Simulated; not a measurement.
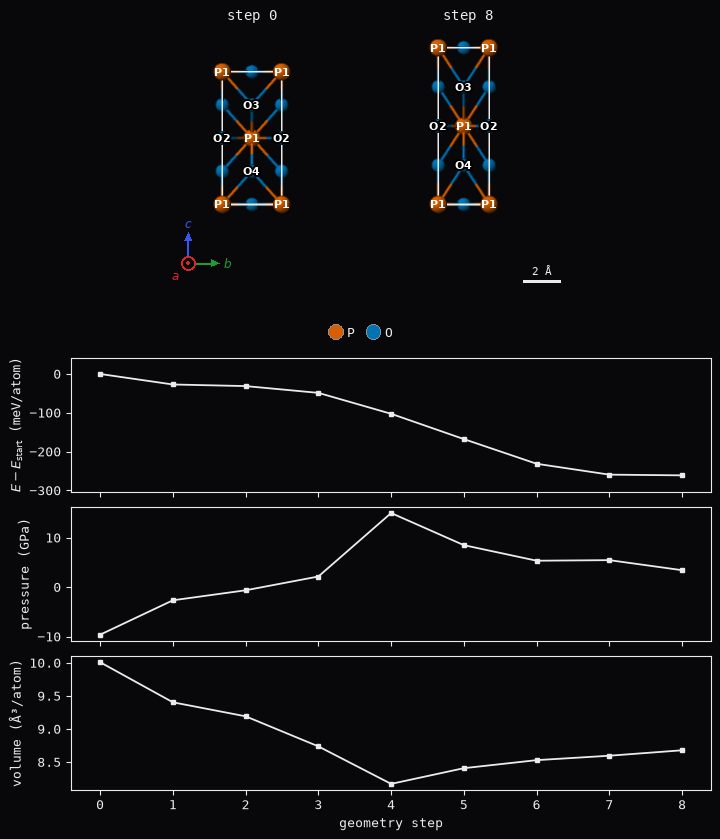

First and last geometry of a relaxation of a crystal of PO3 (built on the TiAl3 (D0_22)_139 type) (coarse preliminary run), with the history of the run. Style: ball-and-stick. Shown: the conventional cell (2 times the calculation's cell), along the a axis. Lengths and directions refer to the drawn axes.

Case: TiAl3 (D0_22) type (I4/mmm, No. 139).

Method: DFT PBE, scalar-relativistic, plane waves, PAW.

The input:
```yaml
crystal:
  lattice:
    - [-1.6486697623, 1.6486697623, 3.6827428457]
    - [1.6486697623, -1.6486697623, 3.6827428457]
    - [1.6486697623, 1.6486697623, -3.6827428457]
  atoms:
    - { symbol: P, position: [0.0, 0.0, 0.0] }
    - { symbol: O, position: [0.5, 0.5, 0.0], spin: 0.88 }
    - { symbol: O, position: [0.25, 0.75, 0.5], spin: 1.25 }
    - { symbol: O, position: [0.75, 0.25, 0.5], spin: 1.25 }
basis:
  ecutwfc: 420
kpoints:
  mp_grid: { grid: [8, 8, 8] }
hamiltonian:
  xc: pbe
scf:
  occupations: { method: gaussian, width: 0.1 }
  lower_state_search: "off"
output:
  forces: true
  stress: true
  eigenvalues: true
  populations: true
magnetization:
  spin_polarized: true
relax:
  adjacent_minimum: "off"
  f_tol: 0.04
  max_steps: 70
  cell: { stress_tol: 0.4 }
```

Run as
```bash
dft run input.yaml --threads 1 --pin off --max-ram 2560MiB --backend cpu --events-out ev --progress --plain --runs-dir out
```

> Did the run converge, and what did it change?

The run was cut off at its time limit before the relaxation converged, so the last structure is only a point on the way. No atom moves by more than 0.005 Å relative to the cell. Cell: a = b 3.297 → 2.825 Å (−14.3 %), c 7.365 → 8.699 Å (+18.1 %). Volume −13.3 %. Some distances before and after: P1–P1 3.297 → 2.825 Å, P1–O2 2.332 → 1.998 Å, P1–O3 2.472 → 2.593 Å. The space group stays I4/mmm (No. 139). After 8 geometry steps the energy has fallen by 261 meV per atom. All forces vanish by symmetry, so only the cell relaxes. Pressure: −9.61 GPa at the start and 3.43 GPa at the end. The program noted that the starting moments weren't kept. The run took 100 s on 1 thread of Arm Neoverse V2, on a shared host, peak memory 0.46 GiB.
